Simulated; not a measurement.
CH5NSSi (SMILES C=[Si](N)S)

```json
{"atom": "C", "x (Å)": "0.2492", "y (Å)": "1.4706", "z (Å)": "-0.5559"}
{"atom": "Si", "x (Å)": "-0.0236", "y (Å)": "-0.0505", "z (Å)": "0.1476"}
{"atom": "N", "x (Å)": "0.7645", "y (Å)": "-1.5136", "z (Å)": "-0.2138"}
{"atom": "S", "x (Å)": "-1.4147", "y (Å)": "-0.4658", "z (Å)": "1.6991"}
{"atom": "H", "x (Å)": "0.8711", "y (Å)": "1.5853", "z (Å)": "-1.4475"}
{"atom": "H", "x (Å)": "-0.1658", "y (Å)": "2.3825", "z (Å)": "-0.1216"}
{"atom": "H", "x (Å)": "0.3117", "y (Å)": "-2.4148", "z (Å)": "-0.1301"}
{"atom": "H", "x (Å)": "1.6372", "y (Å)": "-1.5466", "z (Å)": "-0.7257"}
{"atom": "H", "x (Å)": "-2.2296", "y (Å)": "0.5528", "z (Å)": "1.3479"}
```

Level of theory: RKS PBE0-D4/def2-SVP.

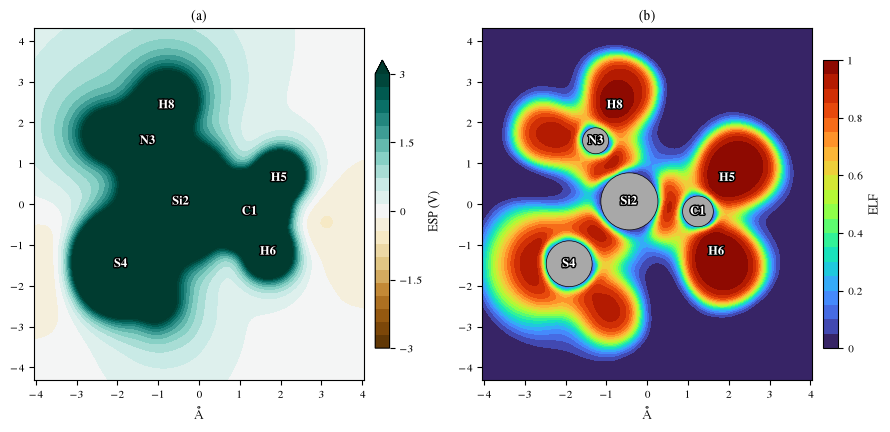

Figure 1. (a) molecular electrostatic potential; (b) ELF on the plane of atoms C1, Si2 and N3. Grey discs cover the atomic cores in the ELF map.

> Read the bonding off the picture.

Atoms in the plane: C, Si, N, S and H.
C–Si (1.70 Å): the ELF peaks at about 0.90 between the atoms; a covalent bond.
Si–N (1.70 Å): the ELF peaks at about 0.90 between the atoms (a polar covalent bond).
Si–S (2.12 Å): the ELF peaks at about 0.90 between the atoms; localised, covalent bonding.
N–H (1.01 Å): the ELF climbs to about 1 towards the hydrogen, as it does in any bond to H; a covalent bond by its length.
C–H (1.09 Å): the ELF climbs to about 1 towards the hydrogen (an ordinary covalent bond to hydrogen).
The ELF also peaks beside S4, away from the bonds: lone-pair regions.
In this plane, outside the dense part of the molecule, the potential is most negative (−0.4 V) near H5.

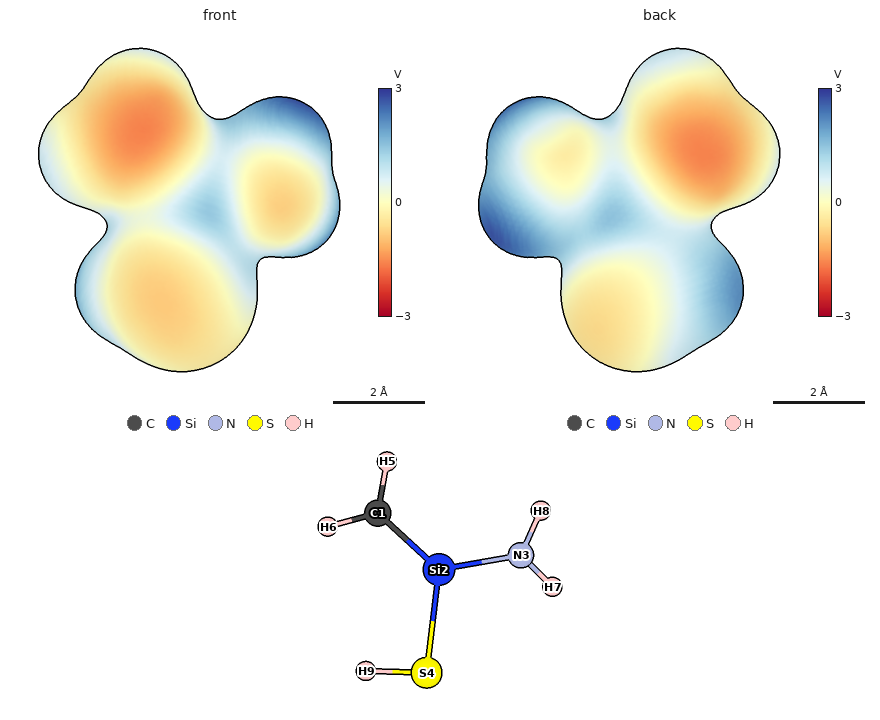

Figure 2. The electrostatic potential painted on the density surface at 0.004 e/bohr³, seen from the front and from behind; red is negative and blue positive. The bare structure is drawn below in the same view.

> Which sites attract a positive test charge, and which a negative one?

A positive charge is drawn to the negative regions and a negative charge to the positive ones. The most negative region (about −1.6 V) lies over the π face of C1, the most positive (about +2.6 V) over H7 and H8.

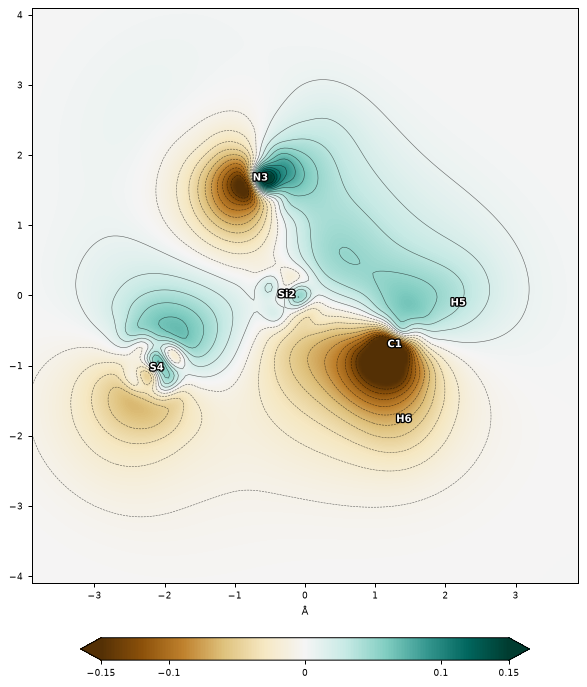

Figure 3. The HOMO on the plane of atoms N3, Si2 and S4 (values in Å⁻³ᐟ²; the overall sign is arbitrary).

> Describe this orbital and give its energy.

Its weight (Hirshfeld) is mainly on C1 (about 50 %), Si2 (about 25 %), N3 (about 5 %) and S4 (about 5 %). Its energy is −5.59 eV.

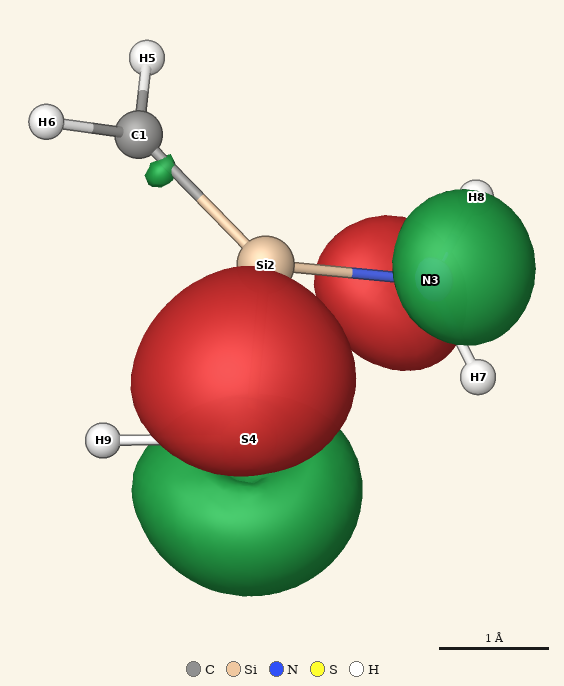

Figure 4. The HOMO−1 at ±0.15 Å⁻³ᐟ² (green and red are the two phases), seen at a tilt.

> Describe this orbital and give its energy.

It lies mainly on S4 (about 65 %) and N3 (about 20 %). Its energy is −7.76 eV.

Run time: the PBE0-D4/def2-SVP relaxation behind this (9 atoms in its input) needed 50 s on one thread of Arm Neoverse V1, with a peak memory of 0.17 GiB. Command: `dft run input.yaml --threads 1 --pin off --max-ram 2048MiB --backend cpu --events-out ev --progress --plain --runs-dir out`. The host was shared with other jobs. The program was a development build.
